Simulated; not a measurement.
# Cs on Mg(0001): change of the work function, part 2 of 3

Aim: the work function of Mg(0001) at several coverages of Cs (fcc site), and the dipole that each adsorbate carries.

Plane-wave DFT, PBE, built-in PAW.

So far, work function, upper face (eV): step 2 (the clean slab) 3.79.

### Step 3. The covered slab, k-mesh 4×4×1, coverage 0.111 ML

System of this step: Cs/Mg(0001). The cell holds 37 atoms: 36 Mg and 1 Cs. Cell: a = 9.630 Å, b = 9.630 Å, c = 29.354 Å, α = 90.0°, β = 90.0°, γ = 60.0°. Vacuum lies along c.

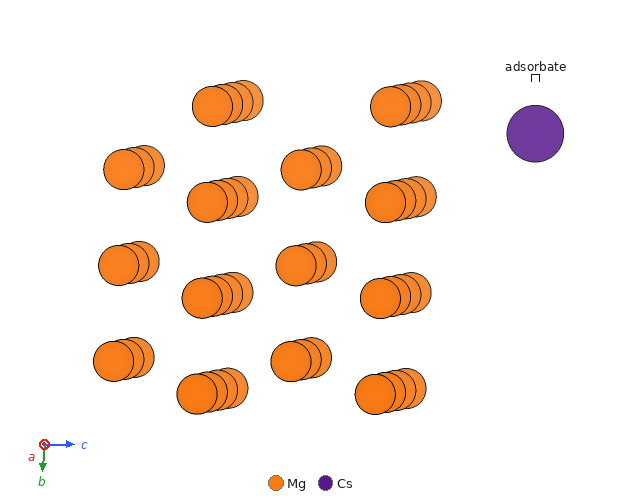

The cell of this step (magnesium orange, caesium purple). Some periodic images of atoms are drawn too.

The clean slab as it ended is repeated in the plane and the adsorbate is set on one face; the cell's size fixes the coverage, and the k-mesh shrinks with it to keep the sampling density about even. Adsorbate and upper layers relax, since the dipole depends on the height.

input.yaml reads:

```yaml
crystal:
  lattice:
    - [9.6299999999, 0.0, 0.0]
    - [4.815, 8.3398246384, 0.0]
    - [0.0, 0.0, 29.3540263164]
  atoms:
    - { symbol: Mg, position: [0.2222222222, 0.2222222222, 0.3066018918] }
    - { symbol: Mg, position: [0.0, 0.0, 0.3953978876] }
    - { symbol: Mg, position: [0.2222222222, 0.2222222222, 0.4843675383] }
    - { symbol: Mg, position: [0.0, 0.0, 0.573967148] }
    - { symbol: Mg, position: [0.2222222222, 0.5555555556, 0.3066018918] }
    - { symbol: Mg, position: [0.0, 0.3333333333, 0.3953978876] }
    - { symbol: Mg, position: [0.2222222222, 0.5555555556, 0.4843675383] }
    - { symbol: Mg, position: [0.0, 0.3333333333, 0.573967148] }
    - { symbol: Mg, position: [0.2222222222, 0.8888888889, 0.3066018918] }
    - { symbol: Mg, position: [0.0, 0.6666666667, 0.3953978876] }
    - { symbol: Mg, position: [0.2222222222, 0.8888888889, 0.4843675383] }
    - { symbol: Mg, position: [0.0, 0.6666666667, 0.573967148] }
    - { symbol: Mg, position: [0.5555555556, 0.2222222222, 0.3066018918] }
    - { symbol: Mg, position: [0.3333333333, 0.0, 0.3953978876] }
    - { symbol: Mg, position: [0.5555555556, 0.2222222222, 0.4843675383] }
    - { symbol: Mg, position: [0.3333333333, 0.0, 0.573967148] }
    - { symbol: Mg, position: [0.5555555556, 0.5555555556, 0.3066018918] }
    - { symbol: Mg, position: [0.3333333333, 0.3333333333, 0.3953978876] }
    - { symbol: Mg, position: [0.5555555556, 0.5555555556, 0.4843675383] }
    - { symbol: Mg, position: [0.3333333333, 0.3333333333, 0.573967148] }
    - { symbol: Mg, position: [0.5555555556, 0.8888888889, 0.3066018918] }
    - { symbol: Mg, position: [0.3333333333, 0.6666666667, 0.3953978876] }
    - { symbol: Mg, position: [0.5555555556, 0.8888888889, 0.4843675383] }
    - { symbol: Mg, position: [0.3333333333, 0.6666666667, 0.573967148] }
    - { symbol: Mg, position: [0.8888888889, 0.2222222222, 0.3066018918] }
    - { symbol: Mg, position: [0.6666666667, 0.0, 0.3953978876] }
    - { symbol: Mg, position: [0.8888888889, 0.2222222222, 0.4843675383] }
    - { symbol: Mg, position: [0.6666666667, 0.0, 0.573967148] }
    - { symbol: Mg, position: [0.8888888889, 0.5555555556, 0.3066018918] }
    - { symbol: Mg, position: [0.6666666667, 0.3333333333, 0.3953978876] }
    - { symbol: Mg, position: [0.8888888889, 0.5555555556, 0.4843675383] }
    - { symbol: Mg, position: [0.6666666667, 0.3333333333, 0.573967148] }
    - { symbol: Mg, position: [0.8888888889, 0.8888888889, 0.3066018918] }
    - { symbol: Mg, position: [0.6666666667, 0.6666666667, 0.3953978876] }
    - { symbol: Mg, position: [0.8888888889, 0.8888888889, 0.4843675383] }
    - { symbol: Mg, position: [0.6666666667, 0.6666666667, 0.573967148] }
    - { symbol: Cs, position: [0.1111111111, 0.1111111111, 0.6933981082] }
kpoints:
  mp_grid: { grid: [4, 4, 1] }
hamiltonian:
  xc: pbe
scf:
  occupations: { method: fermi_dirac, width: 0.1 }
  convergence: { dr2_threshold: 1.0e-08 }
efield:
  axis: 3
  dipole_correction: true
  ramp_position: 0.97
  ramp_width: 0.06
relax:
  f_tol: 0.02
  max_steps: 60
  constraints:
    - { sites: [0, 1, 4, 5, 8, 9, 12, 13, 16, 17, 20, 21, 24, 25, 28, 29, 32, 33] }
output:
  write_potential: true
  write_density: true
  volumetric_format: npy
```

The run is started by

```bash
$ dft run input.yaml --threads 4 --pin off --max-ram 16384MiB --backend cpu --events-out ev --progress --plain --runs-dir out
```

Numbers of over 12 decimals in the logs are rounded to 6 here.

The program printed:

```text
[...]
Crystal: 37 atoms, lattice volume = 2357.496 Å³
Basis set: ecut = 420 eV, 45933 PW (Γ), exchange–correlation on 144×144×400 points (8 copies of the dense FFT grid, shifted against one another)
Bands: 222, of which v1, the nominal top of the filled ones, is band 185 counted from 1 (184 counted from 0)
Symmetry: 6 space group operations
[...]
k-points: 4 of 16 (time reversal used)
[...]
SCF iter   1: F=—  HF=-74922.999023 eV  |F-HF|=—  |Δ(HF+E_count)|=         —  Δρ=1.25e-3  dr2=1.63e0  ethr=1.77e-3  p=1.182 e·Å  D=9.07e-2 V/Å  ΔV_dip=-2.66 eV  dr2_dipole=9.08e-1  V_vac-E_F(+/−)=1.18/3.84 eV  ⟨swp⟩=16.5  Hψ=5369  notcnv=0  defer=1
[...]
SCF iter   8: F=-74922.927079 eV  HF=-74922.927079 eV  |F-HF|=0.00e0  |Δ(HF+E_count)|=   6.29e-9  Δρ=2.31e-7  dr2=2.14e-9  ethr=2.71e-12  p=1.017 e·Å  D=7.81e-2 V/Å  ΔV_dip=-2.29 eV  dr2_dipole=2.39e-10  V_vac-E_F(+/−)=1.48/3.77 eV  ⟨swp⟩=9.8  Hψ=5094  notcnv=0
SCF 1 converged in 8 iterations: F = -74922.927079 eV  dr2 = 2.14e-9
[...]
relax step   1: F+E_penalty+E_count = -74922.92707947 eV  Δ(F+E_penalty+E_count) = +0.000e0 eV  max|allowed force component| = 1.263e-1 eV/Å  Δτ_max = 0.0000 Å  (8 SCF iters, accepted)
[...]
SCF iter   6: F=-74922.949927 eV  HF=-74922.949926 eV  |F-HF|=4.13e-9  |Δ(HF+E_count)|=   1.10e-7  Δρ=4.53e-7  dr2=6.62e-9  ethr=2.71e-12  p=1.001 e·Å  D=7.68e-2 V/Å  ΔV_dip=-2.25 eV  dr2_dipole=2.33e-11  V_vac-E_F(+/−)=1.52/3.77 eV  ⟨swp⟩=8.0  Hψ=5964  notcnv=0
SCF 2 converged in 6 iterations: F = -74922.949927 eV  dr2 = 6.62e-9
[...]
relax step   2: F+E_penalty+E_count = -74922.94992650 eV  Δ(F+E_penalty+E_count) = -2.285e-2 eV  max|allowed force component| = 9.850e-2 eV/Å  Δτ_max = 0.0835 Å  (6 SCF iters, accepted)
SCF iter   1: F=—  HF=-74922.957867 eV  |F-HF|=—  |Δ(HF+E_count)|=         —  Δρ=3.14e-4  dr2=5.34e-3  ethr=1.18e-5  p=1.001 e·Å  D=7.68e-2 V/Å  ΔV_dip=-2.25 eV  dr2_dipole=8.33e-4  V_vac-E_F(+/−)=1.52/3.77 eV  ⟨swp⟩=6.8  Hψ=2316  notcnv=0
[...]
SCF iter   7: F=-74922.958388 eV  HF=-74922.958388 eV  |F-HF|=1.46e-10  |Δ(HF+E_count)|=   4.26e-9  Δρ=1.28e-7  dr2=5.19e-10  ethr=2.71e-12  p=0.973 e·Å  D=7.47e-2 V/Å  ΔV_dip=-2.19 eV  dr2_dipole=3.07e-11  V_vac-E_F(+/−)=1.58/3.77 eV  ⟨swp⟩=9.0  Hψ=4782  notcnv=0
SCF 3 converged in 7 iterations: F = -74922.958388 eV  dr2 = 5.19e-10
relax step   3: F+E_penalty+E_count = -74922.95838793 eV  Δ(F+E_penalty+E_count) = -8.461e-3 eV  max|allowed force component| = 2.681e-2 eV/Å  Δτ_max = 0.0954 Å  (7 SCF iters, accepted)
SCF iter   1: F=—  HF=-74922.958621 eV  |F-HF|=—  |Δ(HF+E_count)|=         —  Δρ=5.35e-5  dr2=2.29e-4  ethr=3.04e-7  p=0.973 e·Å  D=7.47e-2 V/Å  ΔV_dip=-2.19 eV  dr2_dipole=1.08e-5  V_vac-E_F(+/−)=1.58/3.77 eV  ⟨swp⟩=4.0  Hψ=1541  notcnv=0
[...]
SCF iter   6: F=-74922.958677 eV  HF=-74922.958677 eV  |F-HF|=4.80e-10  |Δ(HF+E_count)|=   5.12e-9  Δρ=1.10e-7  dr2=7.84e-10  ethr=2.71e-12  p=0.967 e·Å  D=7.42e-2 V/Å  ΔV_dip=-2.18 eV  dr2_dipole=1.67e-10  V_vac-E_F(+/−)=1.59/3.77 eV  ⟨swp⟩=8.8  Hψ=4321  notcnv=0
SCF 4 converged in 6 iterations: F = -74922.958677 eV  dr2 = 7.84e-10
[...]
relax step   4: F+E_penalty+E_count = -74922.95867729 eV  Δ(F+E_penalty+E_count) = -2.894e-4 eV  max|allowed force component| = 6.074e-3 eV/Å  Δτ_max = 0.0174 Å  (6 SCF iters, accepted)
NSCF: frozen V_eff on 4 k-points
[...]
SCF converged after 6 iterations
Free energy (F): -74922.958677 eV
[...]
Internal energy: -74922.348336 eV  (E = F + TS)
E sigma→0 (E₀):  -74922.653507 eV
Entropy (-TS):   -0.610341 eV (-16.496 meV/atom)
Fermi energy:    0.490703 eV
Dipole field:    D = 0.074192 V/Å  (p = 0.966601 e·Å, saw-weighted, corrected)
Work function:   Φ+ = 1.5937 eV   Φ− = 3.7716 eV
[...]
--- Forces (eV/Å), atoms counted from 1 ---
  atom   1  Mg    -0.00374684    -0.00216324    -0.03964050
  atom   2  Mg    -0.00381392    -0.00220197     0.01762996
  atom   3  Mg    -0.00431802    -0.00249301     0.00439949
  atom   4  Mg     0.00086322     0.00049838    -0.00321113
  atom   5  Mg     0.00112695    -0.00065064    -0.03443771
  atom   6  Mg     0.00000000     0.00440394     0.01762996
  atom   7  Mg     0.00110951    -0.00064057     0.00023539
  atom   8  Mg    -0.00000000    -0.00099676    -0.00321113
  atom   9  Mg     0.00000000     0.00432648    -0.03964050
  atom  10  Mg     0.01199242    -0.00692382     0.04444556
  atom  11  Mg     0.00000000     0.00498602     0.00439949
  atom  12  Mg    -0.00017464     0.00010083    -0.00027882
  atom  13  Mg     0.00000000     0.00130129    -0.03443771
  atom  14  Mg     0.00381392    -0.00220197     0.01762996
  atom  15  Mg     0.00000000     0.00128115     0.00023539
  atom  16  Mg    -0.00086322     0.00049838    -0.00321113
  atom  17  Mg    -0.00112695    -0.00065064    -0.03443771
  atom  18  Mg     0.01770187     0.01022018     0.04617384
  atom  19  Mg    -0.00110951    -0.00064057     0.00023539
  atom  20  Mg    -0.00164180    -0.00094789    -0.00048137
  atom  21  Mg     0.00069173    -0.00039937    -0.03719359
  atom  22  Mg    -0.00000000    -0.02044036     0.04617384
  atom  23  Mg    -0.00526024     0.00303700     0.00162136
  atom  24  Mg     0.00000000     0.00189579    -0.00048137
  atom  25  Mg     0.00374684    -0.00216324    -0.03964050
  atom  26  Mg     0.00000000     0.01384765     0.04444556
  atom  27  Mg     0.00431802    -0.00249301     0.00439949
  atom  28  Mg    -0.00000000    -0.00020166    -0.00027882
  atom  29  Mg     0.00000000     0.00079874    -0.03719359
  atom  30  Mg    -0.01770187     0.01022018     0.04617384
  atom  31  Mg    -0.00000000    -0.00607400     0.00162136
  atom  32  Mg     0.00164180    -0.00094789    -0.00048137
  atom  33  Mg    -0.00069173    -0.00039937    -0.03719359
  atom  34  Mg    -0.01199242    -0.00692382     0.04444556
  atom  35  Mg     0.00526024     0.00303700     0.00162136
  atom  36  Mg     0.00017464     0.00010083    -0.00027882
  atom  37  Cs    -0.00000000    -0.00000000     0.00222678
  max |Σ_I F_I| component: 1.42e-5 eV/Å
--- Band table (eV) ---
  k-point 0: bands = [... 181 lower, 0.2024, 0.2024, 0.8502, 0.8502, 0.8673, 0.8673, 0.8757, 0.8775, ... 33 higher]
  k-point 1: bands = [... 181 lower, 0.3212, 0.3301, 0.5084, 0.5850, 0.5857, 0.9962, 1.0001, 1.0848, ... 33 higher]
  k-point 2: bands = [... 181 lower, -0.0951, 0.5775, 0.5820, 0.5948, 0.5998, 0.6862, 0.8110, 0.8776, ... 33 higher]
  k-point 3: bands = [... 181 lower, -0.1328, 0.1142, 0.1344, 0.2454, 0.2821, 0.5345, 0.5439, 0.9992, ... 33 higher]
--- Relaxed structure (4 steps of the walk, 4 accepted, 0 SCFs on fresh bases) ---
  F+E_penalty+E_count = -74922.95867729 eV   max|allowed force component| = 6.074e-3 eV/Å
  atoms:
    - { symbol: Mg, position: [0.222222, 0.222222, 0.3066018918] }
    - { symbol: Mg, position: [1.111110140331376e-11, 1.111110140331376e-11, 0.395398] }
    - { symbol: Mg, position: [0.223003, 0.223003, 0.483333] }
    - { symbol: Mg, position: [-0.00111641, -0.00111641, 0.570503] }
    - { symbol: Mg, position: [0.222222, 0.555556, 0.3066018918] }
    - { symbol: Mg, position: [1.1111112030448567e-11, 0.333333, 0.395398] }
    - { symbol: Mg, position: [0.222104, 0.555615, 0.485226] }
    - { symbol: Mg, position: [-0.00111641, 0.335566, 0.570503] }
    - { symbol: Mg, position: [0.222222, 0.888889, 0.3066018918] }
    - { symbol: Mg, position: [-2.2222168549745902e-11, 0.666667, 0.395398] }
    - { symbol: Mg, position: [0.223003, 0.887327, 0.483333] }
    - { symbol: Mg, position: [-0.00038636, 0.666860, 0.575224] }
    - { symbol: Mg, position: [0.555556, 0.222222, 0.3066018918] }
    - { symbol: Mg, position: [0.333333, 1.111110140331376e-11, 0.395398] }
    - { symbol: Mg, position: [0.555615, 0.222104, 0.485226] }
    - { symbol: Mg, position: [0.335566, -0.00111641, 0.570503] }
    - { symbol: Mg, position: [0.555556, 0.555556, 0.3066018918] }
    - { symbol: Mg, position: [0.333333, 0.333333, 0.395398] }
    - { symbol: Mg, position: [0.555615, 0.555615, 0.485226] }
    - { symbol: Mg, position: [0.332696, 0.332696, 0.575596] }
    - { symbol: Mg, position: [0.555556, 0.888889, 0.3066018918] }
    - { symbol: Mg, position: [0.333333, 0.666667, 0.395398] }
    - { symbol: Mg, position: [0.557291, 0.888021, 0.483947] }
    - { symbol: Mg, position: [0.332696, 0.667941, 0.575596] }
    - { symbol: Mg, position: [0.888889, 0.222222, 0.3066018918] }
    - { symbol: Mg, position: [0.666667, -2.2222234688031946e-11, 0.395398] }
    - { symbol: Mg, position: [0.887327, 0.223003, 0.483333] }
    - { symbol: Mg, position: [0.666860, -0.00038636, 0.575224] }
    - { symbol: Mg, position: [0.888889, 0.555556, 0.3066018918] }
    - { symbol: Mg, position: [0.666667, 0.333333, 0.395398] }
    - { symbol: Mg, position: [0.888021, 0.557291, 0.483947] }
    - { symbol: Mg, position: [0.667941, 0.332696, 0.575596] }
    - { symbol: Mg, position: [0.888889, 0.888889, 0.3066018918] }
    - { symbol: Mg, position: [0.666667, 0.666667, 0.395398] }
    - { symbol: Mg, position: [0.888021, 0.888021, 0.483947] }
    - { symbol: Mg, position: [0.666860, 0.666860, 0.575224] }
    - { symbol: Cs, position: [0.111111, 0.111111, 0.686711] }
```

Wall time 4.1 min (4 threads of Arm Neoverse V2, shared host); peak memory 8.4 GiB.

Step by step:

```tsv
step	energy less that of the first step (eV)	largest force component (eV/Å)
1	0.0000	0.1263
2	-0.0228	0.0985
3	-0.0313	0.0268
4	-0.0316	0.0061
```

The run keeps the 6 symmetry operations that it works with, so distortions that break them were not tested.

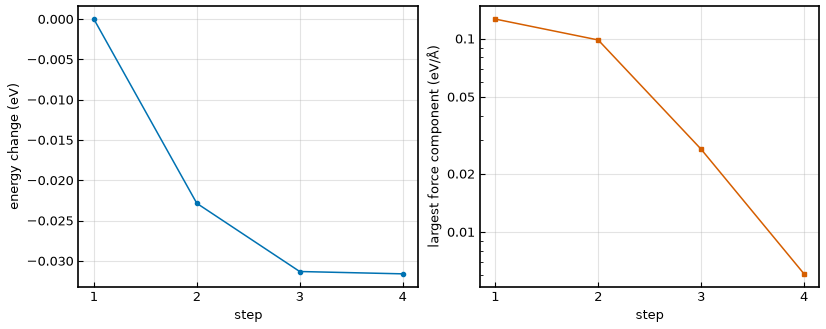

Energy and largest force along the relaxation.

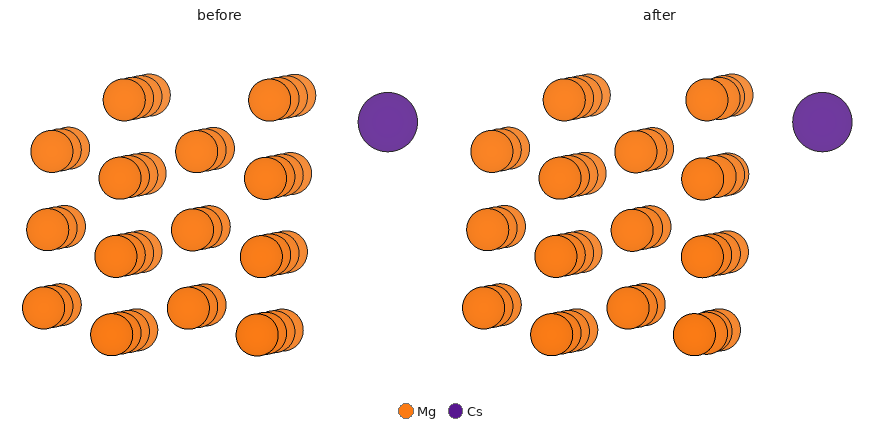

Before and after, at one scale.

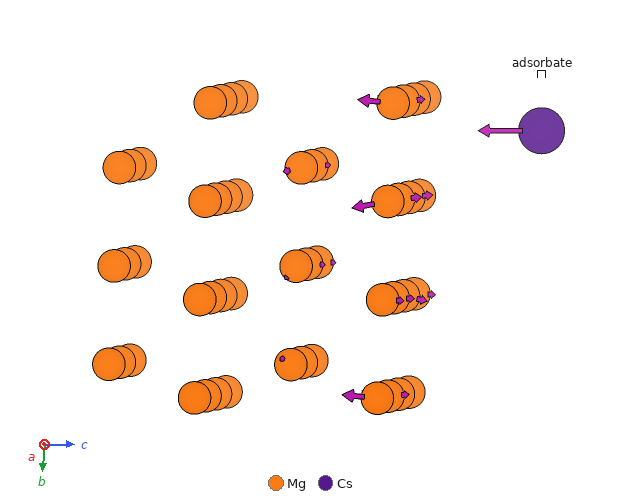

Displacements in the relaxation, exaggerated; the longest in the cell stands for 0.20 Å. Some periodic images of atoms are drawn too.

The atoms that moved most (Å):

```tsv
atom	dx	dy	dz	length
Cs37	0.000	0.000	-0.196	0.196
Mg8	0.000	0.019	-0.102	0.103
Mg16	0.016	-0.009	-0.102	0.103
Mg4	-0.016	-0.009	-0.102	0.103
Mg20	-0.009	-0.005	0.048	0.049
Mg24	0.000	0.011	0.048	0.049
Mg32	0.009	-0.005	0.048	0.049
Mg36	0.003	0.002	0.037	0.037
```

Final coordinates:

```xyz
37
Lattice="9.6300 0.0000 0.0000 4.8150 8.3398 0.0000 0.0000 0.0000 29.3540" Properties=species:S:1:pos:R:3
Mg    3.2100    1.8533    9.0000
Mg    0.0000    0.0000   11.6065
Mg    3.2213    1.8598   14.1878
Mg   -0.0161   -0.0093   16.7466
Mg    4.8150    4.6332    9.0000
Mg    1.6050    2.7799   11.6065
Mg    4.8141    4.6337   14.2433
Mg    1.6050    2.7986   16.7466
Mg    6.4200    7.4132    9.0000
Mg    3.2100    5.5599   11.6065
Mg    6.4200    7.4001   14.1878
Mg    3.2072    5.5615   16.8852
Mg    6.4200    1.8533    9.0000
Mg    3.2100    0.0000   11.6065
Mg    6.4200    1.8523   14.2433
Mg    3.2261   -0.0093   16.7466
Mg    8.0250    4.6332    9.0000
Mg    4.8150    2.7799   11.6065
Mg    8.0259    4.6337   14.2433
Mg    4.8058    2.7746   16.8961
Mg    9.6300    7.4132    9.0000
Mg    6.4200    5.5599   11.6065
Mg    9.6425    7.4059   14.2058
Mg    6.4200    5.5705   16.8961
Mg    9.6300    1.8533    9.0000
Mg    6.4200    0.0000   11.6065
Mg    9.6187    1.8598   14.1878
Mg    6.4200   -0.0032   16.8852
Mg   11.2350    4.6332    9.0000
Mg    8.0250    2.7799   11.6065
Mg   11.2350    4.6477   14.2058
Mg    8.0342    2.7746   16.8961
Mg   12.8400    7.4132    9.0000
Mg    9.6300    5.5599   11.6065
Mg   12.8275    7.4059   14.2058
Mg    9.6328    5.5615   16.8852
Cs    1.6050    0.9266   20.1577
```

Numbers from this step:

```
energy at zero smearing        : -74922.6535 eV
work function, upper face      : 1.594 eV
work function, lower face      : 3.772 eV
dipole along the normal        : 0.9666 e·Å
step between the vacuum levels : -2.178 eV
```

Running mean over 2.60652 Å of the planar mean; the ramp of the sawtooth is left out. Table of electron's electrostatic potential energy less the Fermi level by z:

```tsv
z (Å)	electron's electrostatic potential energy less the Fermi level (eV)
4	3.77
6	3.62
8	-2.09
10	-4.04
12	-4.00
14	-4.00
16	-3.96
18	-1.58
20	1.17
22	1.37
24	1.59
26	1.59
```

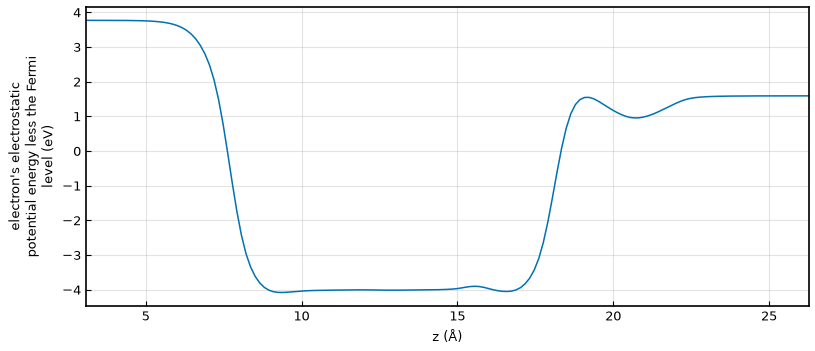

Electron's electrostatic potential energy less the Fermi level, plotted against z.

The relaxation took 4 steps and lowered the energy by 0.032 eV; the largest force on the free atoms ends at 0.0061 eV/Å.

The covered face has 1.59 eV, -2.19 eV against the clean one; the bare back face has moved by -0.02 eV, a measure of how thin the slab is.

(Part 2 of 3 ends here.)

[Logs are printed without paths, hosts, clocks, repeated set-up lines and the standing remarks that a program may print on its own settings, such as how far it seeks lower states.]

[Hosts, paths, dates, database ids (printed as entryN), source tags and the programs' standing remarks are cut or masked in the printed files.]

[Maps of the electrostatic potential energy from the program leave out the sawtooth potential of an applied field or a dipole correction, so their vacuum need not be flat; planar profiles and work functions include it.]
